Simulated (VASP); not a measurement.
## Run report: W, potential calculation

W (Im-3m, 1 atom in the cell), computed with Kohn-Sham DFT of a periodic cell, PBEsol with D4, VASP PAW PBE potentials, recommended, no spin polarisation (VASP 6.6.1).

The structure was built on a prototype by a generator; it need not be a known phase. It belongs to a series of runs on one base structure; here: ladder = pbesol-d4.

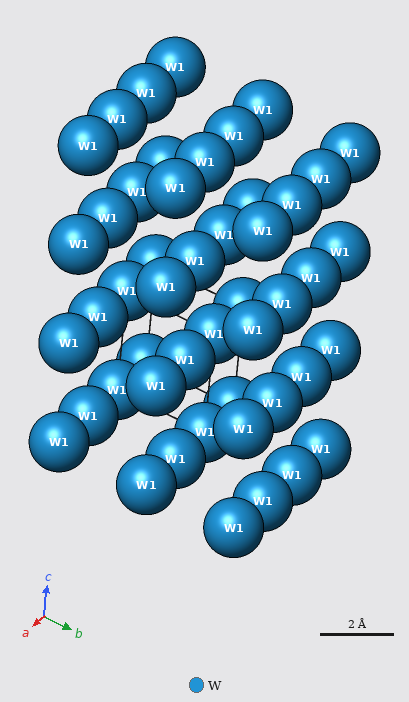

*The structure as given in the input (spheres-only view of the cell of the calculation, repeated 3 × 2 × 3, seen slightly off an axis; atoms are numbered from 1 in the order of the input).*

### INCAR
```
PREC = Accurate
ENCUT = 520
EDIFF = 1E-6
ISMEAR = 1
SIGMA = 0.1
LREAL = F
LASPH = T
NELM = 60
ALGO = Normal
ISIF = 2
LWAVE = F
LCHARG = T
GGA = PS
IVDW = 13
LVHAR = T
```

### KPOINTS
```
regular mesh
0
Gamma
  18 18 18
```

### POSCAR
```
W                                       
1.0
   -1.5720504675      1.5720504675      1.5720504675
    1.5720504675     -1.5720504675      1.5720504675
    1.5720504675      1.5720504675     -1.5720504675
  W             
     1
Direct
     0.0000000000000000    0.0000000000000000    0.0000000000000000
```

Run as:
```bash
cat potpaw_PBE.64/W_sv/POTCAR > POTCAR
mpirun -np 1 vasp_std > vasp.out
```

### OSZICAR
```
N       E                     dE             d eps       ncg     rms          rms(c)
DAV:   1     0.767910348774E+02    0.76791E+02   -0.78920E+03  4290   0.145E+03
DAV:   2    -0.128626328724E+02   -0.89654E+02   -0.86317E+02  4626   0.334E+02
DAV:   3    -0.144645330066E+02   -0.16019E+01   -0.15816E+01  4907   0.440E+01
DAV:   4    -0.144734666505E+02   -0.89336E-02   -0.89312E-02  4671   0.342E+00
DAV:   5    -0.144735309931E+02   -0.64343E-04   -0.64342E-04  4776   0.306E-01    0.225E+01
DAV:   6    -0.139425902388E+02    0.53094E+00   -0.59592E-01  4563   0.102E+01    0.906E+00
DAV:   7    -0.138030281076E+02    0.13956E+00   -0.30624E-01  4734   0.681E+00    0.555E-01
DAV:   8    -0.137975367807E+02    0.54913E-02   -0.39597E-03  4401   0.959E-01    0.904E-02
DAV:   9    -0.137975504586E+02   -0.13678E-04   -0.52735E-05  4994   0.958E-02    0.591E-02
DAV:  10    -0.137975494315E+02    0.10271E-05   -0.93363E-06  4619   0.444E-02    0.105E-02
DAV:  11    -0.137975496477E+02   -0.21622E-06   -0.17131E-07  2453   0.520E-03
   1 F= -.14225818E+02 E0= -.14225724E+02  d E =-.282153E-03
```

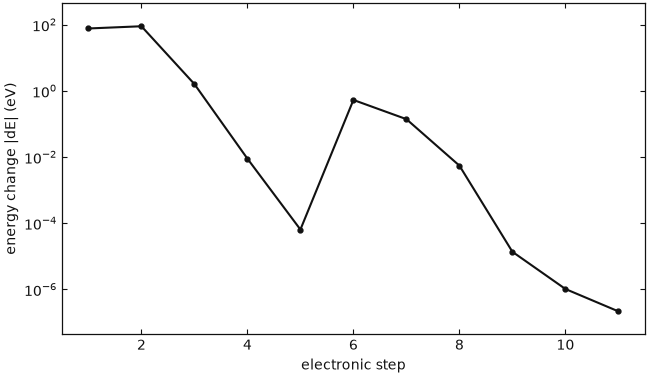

*Convergence of the self-consistent field: energy change |dE| against the electronic step.*

It takes 11 electronic steps. The density is held fixed in the first few steps, and dE rises again when its update begins.

### Parts of OUTCAR
```
PREC = Accurate
   ENCUT = 520
   EDIFF = 1E-6
   ISMEAR = 1
   LREAL = F
   LASPH = T
   NELM = 60
   ISIF = 2
   GGA = PS
   IVDW = 13

 ion  position               nearest neighbor table
   1  0.000  0.000  0.000-

  LATTYP: Found a body centered cubic cell.
 ALAT       =     3.1441009350

  Lattice vectors:

 A1 = (  -1.5720504675,   1.5720504675,   1.5720504675)
 A2 = (   1.5720504675,  -1.5720504675,   1.5720504675)
 A3 = (   1.5720504675,   1.5720504675,  -1.5720504675)

Analysis of symmetry for initial positions (statically):
=====================================================================
 Subroutine PRICEL returns:
 Original cell was already a primitive cell.

 Routine SETGRP: Setting up the symmetry group for a
 body centered cubic supercell.

 Subroutine GETGRP returns: Found 48 space group operations
 (whereof 48 operations were pure point group operations)
 out of a pool of 48 trial point group operations.

The static configuration has the point symmetry O_h .

Analysis of symmetry for dynamics (positions and initial velocities):
=====================================================================
 Subroutine PRICEL returns:
 Original cell was already a primitive cell.

 Routine SETGRP: Setting up the symmetry group for a
 body centered cubic supercell.

 Subroutine GETGRP returns: Found 48 space group operations
 (whereof 48 operations were pure point group operations)
 out of a pool of 48 trial point group operations.

The dynamic configuration has the point symmetry O_h .

 Subroutine INISYM returns: Found 48 space group operations
 (whereof 48 operations are pure point group operations),
 and found     1 'primitive' translations

----------------------------------------------------------------------------------------

                                     Primitive cell

  volume of cell :      15.5403

  direct lattice vectors                    reciprocal lattice vectors
    -1.572050467  1.572050467  1.572050467     0.000000000  0.318055947  0.318055947
     1.572050467 -1.572050467  1.572050467     0.318055947  0.000000000  0.318055947
     1.572050467  1.572050467 -1.572050467     0.318055947  0.318055947  0.000000000

  length of vectors
     2.722871282  2.722871282  2.722871282     0.449799034  0.449799034  0.449799034

  position of ions in fractional coordinates (direct lattice)
     0.000000000  0.000000000  0.000000000

  ion indices of the primitive-cell ions
   primitive index   ion index
                 1           1

----------------------------------------------------------------------------------------

 KPOINTS: regular mesh

Automatic generation of k-mesh.
 Grid dimensions read from file:
 generate k-points for:   18   18   18

 Generating k-lattice:

  Cartesian coordinates                     Fractional coordinates (reciprocal lattice)
     0.000000000  0.017669775  0.017669775     0.055555556  0.000000000  0.000000000
     0.017669775  0.000000000  0.017669775     0.000000000  0.055555556  0.000000000
     0.017669775  0.017669775  0.000000000     0.000000000  0.000000000  0.055555556

  Length of vectors
     0.024988835  0.024988835  0.024988835

  Shift w.r.t. Gamma in fractional coordinates (k-lattice)
     0.000000000  0.000000000  0.000000000

 Subroutine IBZKPT returns following result:
 ===========================================

 Found    195 irreducible k-points:

 Following reciprocal coordinates:
            Coordinates               Weight
  0.000000  0.000000  0.000000      1.000000
  0.055556  0.000000  0.000000     12.000000
  0.111111  0.000000  0.000000     12.000000
  0.166667  0.000000  0.000000     12.000000
  0.222222  0.000000  0.000000     12.000000
  0.277778  0.000000  0.000000     12.000000
  0.333333  0.000000  0.000000     12.000000
  0.388889  0.000000  0.000000     12.000000
  0.444444  0.000000  0.000000     12.000000
  0.500000  0.000000  0.000000      6.000000
  0.055556  0.055556  0.000000     24.000000
  0.111111  0.055556  0.000000     48.000000
  0.166667  0.055556  0.000000     48.000000
  0.222222  0.055556  0.000000     48.000000
  0.277778  0.055556 -0.000000     48.000000
  0.333333  0.055556  0.000000     48.000000
  0.388889  0.055556  0.000000     48.000000
  0.444444  0.055556  0.000000     48.000000
  0.111111  0.111111  0.000000     24.000000
  0.166667  0.111111  0.000000     48.000000
  0.222222  0.111111 -0.000000     48.000000
  0.277778  0.111111 -0.000000     48.000000
  0.333333  0.111111  0.000000     48.000000
  0.388889  0.111111  0.000000     48.000000
 [... further k-points ...]
   k-points           NKPTS =    195   k-points in BZ     NKDIM =    195   number of bands    NBANDS=     11
   number of dos      NEDOS =    301   number of ions     NIONS =      1
   total plane-waves  NPLWV =   8000
   dimension x,y,z NGX =    20 NGY =   20 NGZ =   20
   dimension x,y,z NGXF=    40 NGYF=   40 NGZF=   40
   ions per type =               1
   NGX,Y,Z   is equivalent  to a cutoff of  12.21, 12.21, 12.21 a.u.
   NGXF,Y,Z  is equivalent  to a cutoff of  24.42, 24.42, 24.42 a.u.
 SYSTEM =  unknown system
   PREC   = accura    normal or accurate (medium, high low for compatibility)
   ISTART =      0    job   : 0-new  1-cont  2-samecut
   ICHARG =      2    charge: 1-file 2-atom 10-const
   ISPIN  =      1    spin polarized calculation?
   LNONCOLLINEAR =      F non collinear calculations
   LSORBIT =      F    spin-orbit coupling
   LASPH  =      T    aspherical Exc in radial PAW
   ENCUT  =  520.0 eV  38.22 Ry    6.18 a.u.   5.06  5.06  5.06*2*pi/ulx,y,z
   NELM   =     60;   NELMIN=  2; NELMDL= -5     # of ELM steps
   EDIFF  = 0.1E-05   stopping-criterion for ELM
   LREAL  =      F    real-space projection
   EDIFFG = 0.1E-04   stopping-criterion for IOM
   NSW    =      0    number of steps for IOM
   IBRION =     -1    ionic relax: 0-MD 1-quasi-New 2-CG
   NFREE  =      0    steps in history (QN), initial steepest desc. (CG)
   ISIF   =      2    stress and relaxation
   ISYM   =      2    0-nonsym 1-usesym 2-fastsym
   POTIM  = 0.5000    time-step for ionic-motion
   TEBEG  =    0.0;   TEEND  =   0.0 temperature during run
   PSTRESS=    0.0 pullay stress
   NELECT =      14.0000    total number of electrons
   NUPDOWN=      -1.0000    fix difference up-down
   EMIN   =  10.00;   EMAX   =-10.00  energy-range for DOS
   EFERMI =   0.00;   METHOD = LEGACY
   ISMEAR =     1;   SIGMA  =   0.10  broadening in eV -4-tet -1-fermi 0-gaus
   EFERMI_NEDOS =   21; number of points for ismear=-14 and -15
   IALGO  =     38    algorithm
   IMIX   =      4    mixing-type and parameters
     AMIX     =   0.40;   BMIX     =  1.00
     AMIX_MAG =   1.60;   BMIX_MAG =  1.00
  volume/ion in A,a.u.               =      15.54       104.87
  Fermi-wavevector in a.u.,A,eV,Ry     =   1.581118  2.987880 34.013681  2.499935
  Thomas-Fermi vector in A             =   2.681242
   LORBIT       =      0    0 simple, 1 ext, 2 COOP (PROOUT), +10 PAW based schemes
   GGA     = PS    functional components
   LHFCALC =     F    Hartree Fock is set to
   AEXX    =    0.0000 exact exchange contribution
   IVDW    =    13    specifies the selected vdW correction
   VDW_S6         =  1.00000000  s6, scaling of the dipole-dipole dispersion
   VDW_S8         =  1.71885698  s8, scaling of the dipole-quadrupole dispersion
   VDW_A1         =  0.47901421  a1, scaling of the critical radii
   VDW_A2         =  5.96771589  a2, offset of the critical radii
   VDW_S9         =  1.00000000  s9, scaling of the three-body dispersion
   VDW_RADIUS     = 31.75063494  two-body interaction cutoff (in Angstroms)
   VDW_CNRADIUS   = 15.87531747  CN, coordination number cutoff (in Angstroms)
   LEPSILON=     F    determine dielectric tensor
   LRPA    =     F    only Hartree local field effects (RPA)
 non-spin polarized calculation
 Methfessel and Paxton  Order N= 1 SIGMA  =   0.10
  energy-cutoff  :      520.00
  volume of cell :       15.54
 maximum number of plane-waves:       432
   NGX = 11   NGY = 11   NGZ = 11

 number of electron      14.0000005 magnetization

 Free energy of the ion-electron system (eV)
  ---------------------------------------------------
  ext. energy  EPLUGINS =         0.00000000
  ---------------------------------------------------
  free energy    TOTEN  =       -13.79754965 eV

  energy without entropy =      -13.79726749  energy(sigma->0) =      -13.79745560

 E-fermi :  11.5540     XC(G=0): -13.8737     alpha+bet :-18.5883

 val. band max:       11.5455472075   @ k =  -0.1667   0.1667   0.0556
 cond. band min:      11.5558945664   @ k =  -0.2778   0.3333   0.2222
 fundamental gap:      0.0103473589
 Fermi energy:        11.5539871380

 k-point     1 :       0.0000    0.0000    0.0000
  band No.  band energies     occupation
      1     -62.5557      2.00000
      2     -26.0830      2.00000
      3     -26.0830      2.00000
      4     -26.0830      2.00000
      5       1.8007      2.00000
      6      10.2953      2.00000
      7      10.2953      2.00000
      8      10.2953      2.00000
      9      13.8470      0.00000
     10      13.8470      0.00000
     11      26.1498      0.00000

 k-point     2 :       0.0556    0.0000    0.0000
  band No.  band energies     occupation
      1     -62.5512      2.00000
      2     -26.1284      2.00000
      3     -26.0971      2.00000
      4     -26.0833      2.00000
      5       1.9547      2.00000
      6      10.2007      2.00000
      7      10.2745      2.00000
      8      10.4440      2.00000
      9      13.6928      0.00000
     10      13.8476      0.00000
     11      26.2837      0.00000

 k-point     3 :       0.1111    0.0000    0.0000
  band No.  band energies     occupation
      1     -62.5385      2.00000
      2     -26.2574      2.00000
      3     -26.1373      2.00000
      4     -26.0840      2.00000
      5       2.3990      2.00000
      6       9.9395      2.00000
      7      10.1834      2.00000
      8      10.8851      2.00000
      9      13.3649     -0.00000
     10      13.8569      0.00000
     11      26.6223      0.00000

 k-point     4 :       0.1667    0.0000    0.0000
  band No.  band energies     occupation
      1     -62.5191      2.00000
      2     -26.4511      2.00000
      3     -26.1983      2.00000
      4     -26.0851      2.00000
      5       3.0759      2.00000
      6       9.5677      2.00000
      7       9.9782      2.00000
      8      11.6037      0.26269
      9      13.1289     -0.00000
     10      13.8941      0.00000
     11      26.9325      0.00000

 k-point     5 :       0.2222    0.0000    0.0000
  band No.  band energies     occupation
      1     -62.4951      2.00000
      2     -26.6824      2.00000
      3     -26.2724      2.00000
      4     -26.0866      2.00000
      5       3.8729      2.00000
      6       9.1499      2.00000
      7       9.7298      2.00000
      8      12.5735     -0.00000
      9      13.1324     -0.00000
     10      13.9789      0.00000
     11      26.7831      0.00000

 [... the levels of 18 k-points are left out ...]

 k-point    24 :       0.3889    0.1111    0.0000
  band No.  band energies     occupation
      1     -62.4083      2.00000
      2     -27.3792      2.00000
      3     -26.5684      2.00000
      4     -26.1528      2.00000
      5       5.5984      2.00000
      6       8.0528      2.00000
      7      11.0103      2.00000
      8      13.6306      0.00000
      9      15.0035      0.00000
     10      18.1881      0.00000
     11      22.7590      0.00000

 [... further k-points ...]

------------------------ aborting loop because EDIFF is reached ----------------------------------------

  DFT-D4 for vdW energy calculation

  Edisp (eV):   -0.42827

  FORCE on cell =-STRESS in cart. coord.  units (eV):
  Direction    XX          YY          ZZ          XY          YZ          ZX
  --------------------------------------------------------------------------------------
  -------------------------------------------------------------------------------------
  Total      -0.00635    -0.00635    -0.00635     0.00000     0.00000     0.00000
  in kB      -0.65446    -0.65446    -0.65446     0.00000     0.00000     0.00000
  external pressure =       -0.65 kB  Pullay stress =        0.00 kB

 VOLUME and BASIS-vectors are now :
 -----------------------------------------------------------------------------
  energy-cutoff  :      520.00
  volume of cell :       15.54
      direct lattice vectors                 reciprocal lattice vectors
    -1.572050467  1.572050467  1.572050467     0.000000000  0.318055947  0.318055947
     1.572050467 -1.572050467  1.572050467     0.318055947  0.000000000  0.318055947
     1.572050467  1.572050467 -1.572050467     0.318055947  0.318055947  0.000000000

 POSITION                                       TOTAL-FORCE (eV/Angst)
 -----------------------------------------------------------------------------------
      0.00000      0.00000      0.00000         0.000000     -0.000000     -0.000000
 -----------------------------------------------------------------------------------
    total drift:                               -0.000000     -0.000000      0.000000

  FREE ENERGIE OF THE ION-ELECTRON SYSTEM (eV)
  ---------------------------------------------------
  free  energy   TOTEN  =       -14.2258176065 eV

  energy  without entropy=      -14.2255354537  energy(sigma->0) =      -14.22572356
```

### CONTCAR
```
W
   1.00000000000000
    -1.5720504675000000    1.5720504675000000    1.5720504675000000
     1.5720504675000000   -1.5720504675000000    1.5720504675000000
     1.5720504675000000    1.5720504675000000   -1.5720504675000000
  W
     1
Direct
     0.0000000000000000    0.0000000000000000    0.0000000000000000

  0.00000000E+00  0.00000000E+00  0.00000000E+00
```

### Results in brief

- outcome: converged
- space group (tolerance 0.01 Å): Im-3m (229)
- electrons treated: 14
- free energy: −14.2258 eV
- dispersion energy: −0.4283 eV
- Fermi energy of the self-consistent step: 11.554 eV
- gap on the k-point mesh: none (metallic)
- pressure: −0.07 GPa
- largest force (length of the vector): under 0.001 eV/Å
- hardware: 1 thread of AMD EPYC (Zen 3), 64 GiB of memory available, shared host
- wall time: 17 s
- peak memory: 0.12 GiB

### Notes

Spin–orbit coupling is left out, which matters for W.
